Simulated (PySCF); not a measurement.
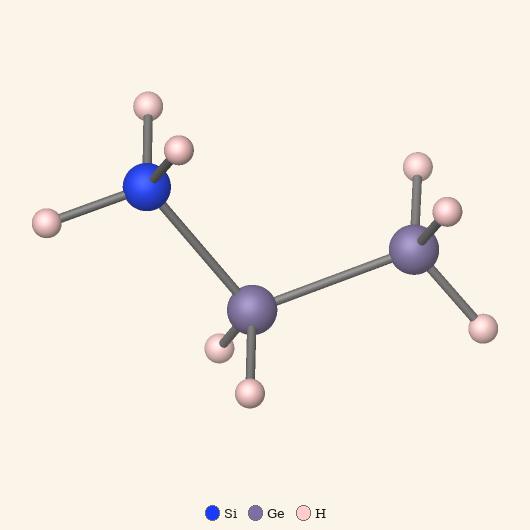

Computed geometry: PBE0-D3(BJ)/def2-SVP optimisation. No frequency run is at hand to confirm it as a minimum. Method: PBE0-D3(BJ)/def2-SVP, gas phase (PySCF 2.14.0).

Predict the main results.

The species is Ge₂H₈Si (`[SiH3][GeH2][GeH3]`).
- rotational constants: 5.312, 1.234, 1.040 GHz

Run time: the PBE0-D3(BJ)/def2-SVP geometry optimisation behind this (11 atoms in its input) needed 80 s on one thread of Arm Neoverse N1, with a peak memory of 0.51 GiB. The host was shared, so the time is rough.
